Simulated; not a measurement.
# B on Nb(110): change of the work function, part 2 of 4

How does B on the hollow site change the work function of Nb(110) as the layer fills?

Plane-wave DFT, PBE, built-in PAW.

So far, work function, upper face (eV): step 2 (the clean slab) 4.49.

### Step 3. Adsorbate added, k-mesh 4×4×1, coverage 0.111 ML

System of this step: Nb36B (B/Nb(110)). The cell holds 37 atoms: 36 Nb and 1 B. Its edges and angles: a = 8.574 Å, b = 8.574 Å, c = 26.948 Å, α = 90.0°, β = 90.0°, γ = 70.5°. Vacuum lies along c.

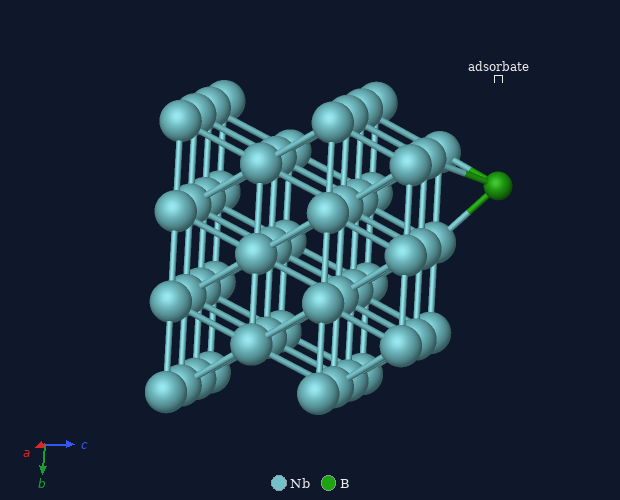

The cell of this step (niobium teal, boron green). Some periodic images of atoms are drawn too.

The clean slab as it ended is repeated in the plane and the adsorbate is set on one face; the cell's size fixes the coverage, and the k-mesh shrinks with it to keep the sampling density about even. Adsorbate and upper layers relax, since the dipole depends on the height.

File input.yaml:

```yaml
crystal:
  lattice:
    - [7.0003571337, -4.95, 0.0]
    - [7.0003571337, 4.95, 0.0]
    - [0.0, 0.0, 26.948423305]
  atoms:
    - { symbol: Nb, position: [0.0, 0.0, 0.3339713013] }
    - { symbol: Nb, position: [0.1666666667, 0.1666666667, 0.4205608711] }
    - { symbol: Nb, position: [0.0, 0.0, 0.5082330508] }
    - { symbol: Nb, position: [0.1666666667, 0.1666666667, 0.5917461698] }
    - { symbol: Nb, position: [0.0, 0.3333333333, 0.3339713013] }
    - { symbol: Nb, position: [0.1666666667, 0.5, 0.4205608711] }
    - { symbol: Nb, position: [0.0, 0.3333333333, 0.5082330508] }
    - { symbol: Nb, position: [0.1666666667, 0.5, 0.5917461698] }
    - { symbol: Nb, position: [0.0, 0.6666666667, 0.3339713013] }
    - { symbol: Nb, position: [0.1666666667, 0.8333333333, 0.4205608711] }
    - { symbol: Nb, position: [0.0, 0.6666666667, 0.5082330508] }
    - { symbol: Nb, position: [0.1666666667, 0.8333333333, 0.5917461698] }
    - { symbol: Nb, position: [0.3333333333, 0.0, 0.3339713013] }
    - { symbol: Nb, position: [0.5, 0.1666666667, 0.4205608711] }
    - { symbol: Nb, position: [0.3333333333, 0.0, 0.5082330508] }
    - { symbol: Nb, position: [0.5, 0.1666666667, 0.5917461698] }
    - { symbol: Nb, position: [0.3333333333, 0.3333333333, 0.3339713013] }
    - { symbol: Nb, position: [0.5, 0.5, 0.4205608711] }
    - { symbol: Nb, position: [0.3333333333, 0.3333333333, 0.5082330508] }
    - { symbol: Nb, position: [0.5, 0.5, 0.5917461698] }
    - { symbol: Nb, position: [0.3333333333, 0.6666666667, 0.3339713013] }
    - { symbol: Nb, position: [0.5, 0.8333333333, 0.4205608711] }
    - { symbol: Nb, position: [0.3333333333, 0.6666666667, 0.5082330508] }
    - { symbol: Nb, position: [0.5, 0.8333333333, 0.5917461698] }
    - { symbol: Nb, position: [0.6666666667, 0.0, 0.3339713013] }
    - { symbol: Nb, position: [0.8333333333, 0.1666666667, 0.4205608711] }
    - { symbol: Nb, position: [0.6666666667, 0.0, 0.5082330508] }
    - { symbol: Nb, position: [0.8333333333, 0.1666666667, 0.5917461698] }
    - { symbol: Nb, position: [0.6666666667, 0.3333333333, 0.3339713013] }
    - { symbol: Nb, position: [0.8333333333, 0.5, 0.4205608711] }
    - { symbol: Nb, position: [0.6666666667, 0.3333333333, 0.5082330508] }
    - { symbol: Nb, position: [0.8333333333, 0.5, 0.5917461698] }
    - { symbol: Nb, position: [0.6666666667, 0.6666666667, 0.3339713013] }
    - { symbol: Nb, position: [0.8333333333, 0.8333333333, 0.4205608711] }
    - { symbol: Nb, position: [0.6666666667, 0.6666666667, 0.5082330508] }
    - { symbol: Nb, position: [0.8333333333, 0.8333333333, 0.5917461698] }
    - { symbol: B, position: [0.28, 0.28, 0.6660286987] }
kpoints:
  mp_grid: { grid: [4, 4, 1] }
hamiltonian:
  xc: pbe
scf:
  occupations: { method: fermi_dirac, width: 0.1 }
  convergence: { dr2_threshold: 1.0e-08 }
efield:
  axis: 3
  dipole_correction: true
  ramp_position: 0.97
  ramp_width: 0.06
relax:
  f_tol: 0.02
  max_steps: 60
  constraints:
    - { sites: [0, 1, 4, 5, 8, 9, 12, 13, 16, 17, 20, 21, 24, 25, 28, 29, 32, 33] }
output:
  write_potential: true
  write_density: true
  volumetric_format: npy
```

On the command line:

```
dft run input.yaml --threads 4 --pin off --max-ram 16384MiB --backend cpu --events-out ev --progress --plain --runs-dir out
```

Numbers of over 12 decimals in the logs are rounded to 6 here.

What it wrote:

```text
[...]
Crystal: 37 atoms, lattice volume = 1867.621 Å³
Basis set: ecut = 420 eV, 36533 PW (Γ), exchange–correlation on 120×120×384 points (8 copies of the dense FFT grid, shifted against one another)
Bands: 283, of which v1, the nominal top of the filled ones, is band 236 counted from 1 (235 counted from 0)
Symmetry: 2 space group operations
[...]
k-points: 7 of 16 (time reversal used)
[...]
SCF iter   1: F=—  HF=-164019.363283 eV  |F-HF|=—  |Δ(HF+E_count)|=         —  Δρ=9.27e-3  dr2=2.90e1  ethr=1.77e-3  p=-0.099 e·Å  D=-9.62e-3 V/Å  ΔV_dip=0.26 eV  dr2_dipole=2.11e-1  V_vac-E_F(+/−)=5.15/4.89 eV  ⟨swp⟩=11.4  Hψ=9913  notcnv=0
[...]
SCF iter  10: F=-164018.467446 eV  HF=-164018.467446 eV  |F-HF|=5.15e-9  |Δ(HF+E_count)|=   2.88e-8  Δρ=1.95e-7  dr2=1.44e-9  ethr=2.12e-12  p=-0.113 e·Å  D=-1.09e-2 V/Å  ΔV_dip=0.29 eV  dr2_dipole=1.27e-10  V_vac-E_F(+/−)=4.82/4.52 eV  ⟨swp⟩=9.6  Hψ=12468  notcnv=0
SCF 1 converged in 10 iterations: F = -164018.467446 eV  dr2 = 1.44e-9
[...]
relax step   1: F+E_penalty+E_count = -164018.46744615 eV  Δ(F+E_penalty+E_count) = +0.000e0 eV  max|allowed force component| = 3.030e0 eV/Å  Δτ_max = 0.0000 Å  (10 SCF iters, accepted)
[...]
SCF iter  10: F=-164019.289391 eV  HF=-164019.289391 eV  |F-HF|=7.86e-9  |Δ(HF+E_count)|=   2.88e-8  Δρ=1.83e-7  dr2=1.07e-9  ethr=2.12e-12  p=-0.100 e·Å  D=-9.72e-3 V/Å  ΔV_dip=0.26 eV  dr2_dipole=2.17e-11  V_vac-E_F(+/−)=4.79/4.52 eV  ⟨swp⟩=9.6  Hψ=12236  notcnv=0
SCF 2 converged in 10 iterations: F = -164019.289391 eV  dr2 = 1.07e-9
relax step   2: F+E_penalty+E_count = -164019.28939058 eV  Δ(F+E_penalty+E_count) = -8.219e-1 eV  max|allowed force component| = 2.760e0 eV/Å  Δτ_max = 0.1950 Å  (10 SCF iters, accepted)
[...]
SCF iter   9: F=-164019.828613 eV  HF=-164019.828613 eV  |F-HF|=2.39e-8  |Δ(HF+E_count)|=   8.48e-8  Δρ=3.76e-7  dr2=3.61e-9  ethr=2.12e-12  p=-0.090 e·Å  D=-8.74e-3 V/Å  ΔV_dip=0.24 eV  dr2_dipole=4.86e-13  V_vac-E_F(+/−)=4.76/4.52 eV  ⟨swp⟩=10.4  Hψ=13906  notcnv=0
SCF 3 converged in 9 iterations: F = -164019.828613 eV  dr2 = 3.61e-9
relax step   3: F+E_penalty+E_count = -164019.82861332 eV  Δ(F+E_penalty+E_count) = -5.392e-1 eV  max|allowed force component| = 1.463e0 eV/Å  Δτ_max = 0.1986 Å  (9 SCF iters, accepted)
[... from here on, the SCF cycles and remarks between the steps are left out ...]
relax step   4: F+E_penalty+E_count = -164020.09040710 eV  Δ(F+E_penalty+E_count) = -2.618e-1 eV  max|allowed force component| = 5.417e-1 eV/Å  Δτ_max = 0.1947 Å  (9 SCF iters, accepted)
relax step   5: F+E_penalty+E_count = -164020.25547543 eV  Δ(F+E_penalty+E_count) = -1.651e-1 eV  max|allowed force component| = 3.723e-1 eV/Å  Δτ_max = 0.1950 Å  (9 SCF iters, accepted)
relax step   6: F+E_penalty+E_count = -164020.36885604 eV  Δ(F+E_penalty+E_count) = -1.134e-1 eV  max|allowed force component| = 3.639e-1 eV/Å  Δτ_max = 0.2000 Å  (9 SCF iters, accepted)
relax step   7: F+E_penalty+E_count = -164020.46422226 eV  Δ(F+E_penalty+E_count) = -9.537e-2 eV  max|allowed force component| = 2.294e-1 eV/Å  Δτ_max = 0.1950 Å  (9 SCF iters, accepted)
relax step   8: F+E_penalty+E_count = -164020.51949357 eV  Δ(F+E_penalty+E_count) = -5.527e-2 eV  max|allowed force component| = 2.202e-1 eV/Å  Δτ_max = 0.2000 Å  (9 SCF iters, accepted)
relax step   9: F+E_penalty+E_count = -164020.51142339 eV  Δ(F+E_penalty+E_count) = +8.070e-3 eV  max|allowed force component| = 4.314e-1 eV/Å  Δτ_max = 0.1708 Å  (9 SCF iters, rejected (line search))
relax step  10: F+E_penalty+E_count = -164020.54109261 eV  Δ(F+E_penalty+E_count) = -2.160e-2 eV  max|allowed force component| = 5.631e-2 eV/Å  Δτ_max = 0.0834 Å  (9 SCF iters, accepted)
relax step  11: F+E_penalty+E_count = -164020.55064410 eV  Δ(F+E_penalty+E_count) = -9.551e-3 eV  max|allowed force component| = 9.819e-2 eV/Å  Δτ_max = 0.0978 Å  (8 SCF iters, accepted)
relax step  12: F+E_penalty+E_count = -164020.56476778 eV  Δ(F+E_penalty+E_count) = -1.412e-2 eV  max|allowed force component| = 1.958e-1 eV/Å  Δτ_max = 0.1486 Å  (9 SCF iters, accepted)
relax step  13: F+E_penalty+E_count = -164020.57026658 eV  Δ(F+E_penalty+E_count) = -5.499e-3 eV  max|allowed force component| = 2.892e-1 eV/Å  Δτ_max = 0.1223 Å  (9 SCF iters, accepted)
relax step  14: F+E_penalty+E_count = -164020.58229570 eV  Δ(F+E_penalty+E_count) = -1.203e-2 eV  max|allowed force component| = 1.117e-1 eV/Å  Δτ_max = 0.0220 Å  (8 SCF iters, accepted)
relax step  15: F+E_penalty+E_count = -164020.58728292 eV  Δ(F+E_penalty+E_count) = -4.987e-3 eV  max|allowed force component| = 3.280e-2 eV/Å  Δτ_max = 0.0374 Å  (8 SCF iters, accepted)
SCF iter   1: F=—  HF=-164020.587528 eV  |F-HF|=—  |Δ(HF+E_count)|=         —  Δρ=2.31e-4  dr2=1.27e-3  ethr=2.59e-6  p=-0.030 e·Å  D=-2.91e-3 V/Å  ΔV_dip=0.08 eV  dr2_dipole=5.58e-7  V_vac-E_F(+/−)=4.61/4.53 eV  ⟨swp⟩=2.0  Hψ=3163  notcnv=0
[...]
SCF iter   7: F=-164020.587484 eV  HF=-164020.587484 eV  |F-HF|=1.33e-8  |Δ(HF+E_count)|=   2.56e-8  Δρ=2.55e-7  dr2=2.14e-9  ethr=2.12e-12  p=-0.031 e·Å  D=-2.97e-3 V/Å  ΔV_dip=0.08 eV  dr2_dipole=3.32e-12  V_vac-E_F(+/−)=4.61/4.53 eV  ⟨swp⟩=9.6  Hψ=13247  notcnv=0
SCF 16 converged in 7 iterations: F = -164020.587484 eV  dr2 = 2.14e-9
relax step  16: F+E_penalty+E_count = -164020.58748357 eV  Δ(F+E_penalty+E_count) = -2.006e-4 eV  max|allowed force component| = 1.784e-2 eV/Å  Δτ_max = 0.0078 Å  (7 SCF iters, accepted)
NSCF: frozen V_eff on 7 k-points
the band table was solved once a step of the walk had ended and its energy, with any forces and stress, was formed, with the checks that follow a solve (7262 applications of the Hamiltonian). They found nothing against the state; the energy, forces and stress were not computed again (output.eigenvalues in the input reference)
SCF converged after 7 iterations
Free energy (F): -164020.587484 eV
[...]
Internal energy: -164019.022299 eV  (E = F + TS)
E sigma→0 (E₀):  -164019.804891 eV
Entropy (-TS):   -1.565184 eV (-42.302 meV/atom)
Fermi energy:    3.385742 eV
Dipole field:    D = -0.002972 V/Å  (p = -0.030669 e·Å, saw-weighted, corrected)
Work function:   Φ+ = 4.6099 eV   Φ− = 4.5298 eV
[...]
--- Forces (eV/Å), atoms counted from 1 ---
  atom   1  Nb     0.00137063     0.00000000     0.28968997
  atom   2  Nb     0.19737791     0.00000000    -0.24832257
  atom   3  Nb     0.01784015     0.00000000    -0.00049163
  atom   4  Nb    -0.00353503     0.00000000     0.00726505
  atom   5  Nb    -0.01774498    -0.01088636     0.33037579
  atom   6  Nb    -0.00032870    -0.08165092    -0.25567820
  atom   7  Nb     0.00329306     0.00043759     0.00036707
  atom   8  Nb     0.00031260    -0.00335265     0.00075130
  atom   9  Nb    -0.00011919    -0.05498959     0.31179909
  atom  10  Nb     0.08432464     0.01751000    -0.35130024
  atom  11  Nb     0.00634362    -0.00912496    -0.00449423
  atom  12  Nb    -0.00485174     0.00316948     0.00224997
  atom  13  Nb    -0.01774498     0.01088636     0.33037579
  atom  14  Nb    -0.00032870     0.08165092    -0.25567820
  atom  15  Nb     0.00329306    -0.00043759     0.00036707
  atom  16  Nb     0.00031260     0.00335265     0.00075130
  atom  17  Nb     0.00008366     0.00000000     0.35326995
  atom  18  Nb    -0.19820820     0.00000000    -0.24696881
  atom  19  Nb     0.00184796     0.00000000     0.00646829
  atom  20  Nb     0.00165124     0.00000000     0.00177418
  atom  21  Nb     0.01779532    -0.01011497     0.33073788
  atom  22  Nb    -0.08531922    -0.01792216    -0.35134435
  atom  23  Nb    -0.00718295    -0.00170900     0.00126499
  atom  24  Nb     0.00336413    -0.00246718     0.00040407
  atom  25  Nb    -0.00011919     0.05498959     0.31179909
  atom  26  Nb     0.08432464    -0.01751000    -0.35130024
  atom  27  Nb     0.00634362     0.00912496    -0.00449423
  atom  28  Nb    -0.00485174    -0.00316948     0.00224997
  atom  29  Nb     0.01779532     0.01011497     0.33073788
  atom  30  Nb    -0.08531922     0.01792216    -0.35134435
  atom  31  Nb    -0.00718295     0.00170900     0.00126499
  atom  32  Nb     0.00336413     0.00246718     0.00040407
  atom  33  Nb    -0.00130291     0.00000000     0.28980537
  atom  34  Nb    -0.00117806     0.00000000    -0.47047623
  atom  35  Nb    -0.00878187     0.00000000    -0.00116792
  atom  36  Nb    -0.00533815     0.00000000    -0.00511308
  atom  37  B     -0.00159536     0.00000000    -0.00599898
  max |Σ_I F_I| component: 5.18e-6 eV/Å
--- Band table (eV; the first three rows and the last of 7) ---
  k-point 0: bands = [... 232 lower, 3.4213, 3.4994, 3.5043, 3.5716, 3.5957, 3.6577, 3.6871, 3.7184, ... 43 higher]
  k-point 1: bands = [... 232 lower, 3.3443, 3.3664, 3.4074, 3.4496, 3.4642, 3.5427, 3.5757, 3.6083, ... 43 higher]
  k-point 2: bands = [... 232 lower, 3.2327, 3.2431, 3.2681, 3.3199, 3.3779, 3.4594, 3.5787, 3.5878, ... 43 higher]
  k-point 6: bands = [... 232 lower, 3.2004, 3.2568, 3.2795, 3.3101, 3.3173, 3.3540, 3.4038, 3.4508, ... 43 higher]
--- Relaxed structure (16 steps of the walk, 15 accepted, 0 SCFs on fresh bases) ---
  F+E_penalty+E_count = -164020.58748357 eV   max|allowed force component| = 1.784e-2 eV/Å
  atoms:
    - { symbol: Nb, position: [0.0, 0.0, 0.3339713013] }
    - { symbol: Nb, position: [0.166667, 0.166667, 0.4205608711] }
    - { symbol: Nb, position: [0.00279032, 0.00279032, 0.508007] }
    - { symbol: Nb, position: [0.172874, 0.172874, 0.592276] }
    - { symbol: Nb, position: [2.7755575615628914e-17, 0.333333, 0.3339713013] }
    - { symbol: Nb, position: [0.166667, 0.5, 0.4205608711] }
    - { symbol: Nb, position: [2.7155064177580845e-5, 0.335137, 0.508143] }
    - { symbol: Nb, position: [0.121690, 0.544956, 0.594976] }
    - { symbol: Nb, position: [5.551115123125783e-17, 0.666667, 0.3339713013] }
    - { symbol: Nb, position: [0.166667, 0.833333, 0.4205608711] }
    - { symbol: Nb, position: [-0.00552786, 0.672092, 0.505471] }
    - { symbol: Nb, position: [0.169347, 0.841912, 0.592451] }
    - { symbol: Nb, position: [0.333333, 2.7755575615628914e-17, 0.3339713013] }
    - { symbol: Nb, position: [0.5, 0.166667, 0.4205608711] }
    - { symbol: Nb, position: [0.335137, 2.7155064177580845e-5, 0.508143] }
    - { symbol: Nb, position: [0.544956, 0.121690, 0.594976] }
    - { symbol: Nb, position: [0.333333, 0.333333, 0.3339713013] }
    - { symbol: Nb, position: [0.5, 0.5, 0.4205608711] }
    - { symbol: Nb, position: [0.333336, 0.333336, 0.512980] }
    - { symbol: Nb, position: [0.493831, 0.493831, 0.592307] }
    - { symbol: Nb, position: [0.333333, 0.6666666667, 0.3339713013] }
    - { symbol: Nb, position: [0.5, 0.833333, 0.4205608711] }
    - { symbol: Nb, position: [0.331522, 0.666678, 0.508146] }
    - { symbol: Nb, position: [0.497398, 0.824754, 0.592473] }
    - { symbol: Nb, position: [0.666667, 5.551115123125783e-17, 0.3339713013] }
    - { symbol: Nb, position: [0.833333, 0.166667, 0.4205608711] }
    - { symbol: Nb, position: [0.672092, -0.00552786, 0.505471] }
    - { symbol: Nb, position: [0.841912, 0.169347, 0.592451] }
    - { symbol: Nb, position: [0.6666666667, 0.333333, 0.3339713013] }
    - { symbol: Nb, position: [0.833333, 0.5, 0.4205608711] }
    - { symbol: Nb, position: [0.666678, 0.331522, 0.508146] }
    - { symbol: Nb, position: [0.824754, 0.497398, 0.592473] }
    - { symbol: Nb, position: [0.666667, 0.666667, 0.3339713013] }
    - { symbol: Nb, position: [0.8333333333, 0.8333333333, 0.4205608711] }
    - { symbol: Nb, position: [0.663799, 0.663799, 0.508021] }
    - { symbol: Nb, position: [0.833413, 0.833413, 0.591574] }
    - { symbol: B, position: [0.333362, 0.333362, 0.607635] }
```

Wall time 47 min (4 threads of Arm Neoverse V1, shared host); peak memory 9.5 GiB; 3.1 h of CPU time.

Relaxation path:

| step | energy less that of the first step (eV) | largest force component (eV/Å) |
| --- | --- | --- |
| 1 | 0.0000 | 3.0300 |
| 2 | -0.8219 | 2.7602 |
| 3 | -1.3612 | 1.4633 |
| 4 | -1.6230 | 0.5417 |
| 5 | -1.7880 | 0.3723 |
| 6 | -1.9014 | 0.3639 |
| 7 | -1.9968 | 0.2294 |
| 8 | -2.0520 | 0.2202 |
| 9 | -2.0440 | 0.4314 |
| 10 | -2.0736 | 0.0563 |
| 11 | -2.0832 | 0.0982 |
| 12 | -2.0973 | 0.1958 |
| 13 | -2.1028 | 0.2892 |
| 14 | -2.1149 | 0.1117 |
| 15 | -2.1198 | 0.0328 |
| 16 | -2.1200 | 0.0178 |

Relaxation step 9 was tried and not accepted.

The run keeps the 2 symmetry operations that it works with, so distortions that break them were not tested.

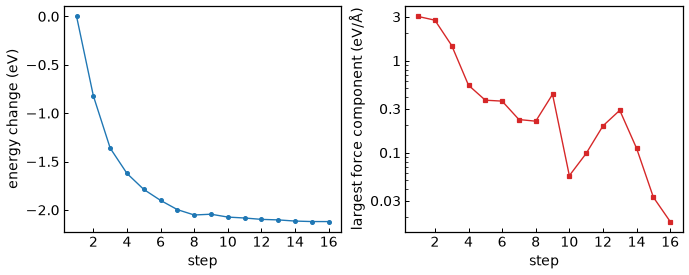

Energy and largest force along the relaxation.

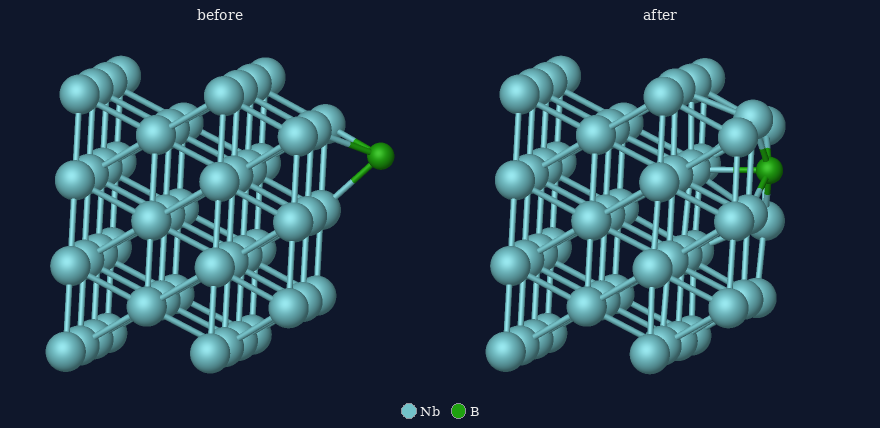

Before and after, at one scale.

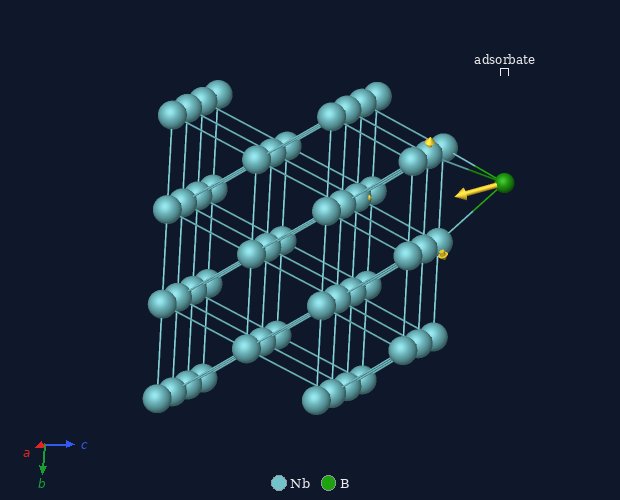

Displacements in the relaxation, scaled; the longest in the cell stands for 1.74 Å. Some periodic images of atoms are drawn too.

The atoms that moved most (Å):

| atom | dx | dy | dz | length |
| --- | --- | --- | --- | --- |
| B37 | 0.747 | 0.000 | -1.574 | 1.742 |
| Nb8 | 0.000 | 0.445 | 0.087 | 0.454 |
| Nb16 | 0.000 | -0.445 | 0.087 | 0.454 |
| Nb19 | 0.000 | 0.000 | 0.128 | 0.128 |
| Nb27 | -0.001 | -0.054 | -0.074 | 0.092 |
| Nb11 | -0.001 | 0.054 | -0.074 | 0.092 |
| Nb4 | 0.087 | 0.000 | 0.014 | 0.088 |
| Nb20 | -0.086 | 0.000 | 0.015 | 0.088 |

The relaxed structure:

```
Nb B
1.0
     7.00036   -4.95000    0.00000
     7.00036    4.95000    0.00000
     0.00000    0.00000   26.94842
Nb B
36 1
Direct
  0.00000 0.00000 0.33397
  0.16667 0.16667 0.42056
  0.00279 0.00279 0.50801
  0.17287 0.17287 0.59228
  0.00000 0.33333 0.33397
  0.16667 0.50000 0.42056
  0.00003 0.33514 0.50814
  0.12169 0.54496 0.59498
  0.00000 0.66667 0.33397
  0.16667 0.83333 0.42056
  0.99447 0.67209 0.50547
  0.16935 0.84191 0.59245
  0.33333 0.00000 0.33397
  0.50000 0.16667 0.42056
  0.33514 0.00003 0.50814
  0.54496 0.12169 0.59498
  0.33333 0.33333 0.33397
  0.50000 0.50000 0.42056
  0.33334 0.33334 0.51298
  0.49383 0.49383 0.59231
  0.33333 0.66667 0.33397
  0.50000 0.83333 0.42056
  0.33152 0.66668 0.50815
  0.49740 0.82475 0.59247
  0.66667 0.00000 0.33397
  0.83333 0.16667 0.42056
  0.67209 0.99447 0.50547
  0.84191 0.16935 0.59245
  0.66667 0.33333 0.33397
  0.83333 0.50000 0.42056
  0.66668 0.33152 0.50815
  0.82475 0.49740 0.59247
  0.66667 0.66667 0.33397
  0.83333 0.83333 0.42056
  0.66380 0.66380 0.50802
  0.83341 0.83341 0.59157
  0.33336 0.33336 0.60763
```

This step gave:

| Property | Result |
| --- | --- |
| energy at zero smearing | -164019.8049 eV |
| work function, upper face | 4.610 eV |
| work function, lower face | 4.530 eV |
| dipole along the normal | -0.03067 e·Å |
| step between the vacuum levels | 0.08008 eV |

Running mean over 2.333 Å of the planar mean; the ramp of the sawtooth is left out. The electron's electrostatic potential energy less the Fermi level by z:

| z (Å) | electron's electrostatic potential energy less the Fermi level (eV) |
| --- | --- |
| 4 | 4.53 |
| 6 | 4.34 |
| 8 | -5.89 |
| 10 | -11.0 |
| 12 | -10.8 |
| 14 | -11.1 |
| 16 | -11.4 |
| 18 | 2.94 |
| 20 | 4.59 |
| 22 | 4.61 |

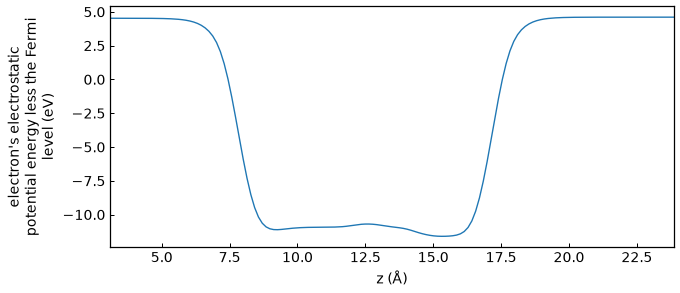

Electron's electrostatic potential energy less the Fermi level against z.

The relaxation took 16 steps and lowered the energy by 2.1 eV; the largest force on the free atoms ends at 0.018 eV/Å.

The covered face has 4.61 eV, +0.12 eV against the clean one; the bare back face has moved by +0.00 eV, a measure of how thin the slab is.

[end of part 2 of 4]

[Logs are printed without paths, hosts, clocks, repeated set-up lines and the standing remarks that a program may print on its own settings, such as how far it seeks lower states.]

[Hosts, paths, dates, database ids (printed as entryN), source tags and the programs' standing remarks are cut or masked in the printed files.]

[Maps of the electrostatic potential energy from the program leave out the sawtooth potential of an applied field or a dipole correction, so their vacuum need not be flat; planar profiles and work functions include it.]
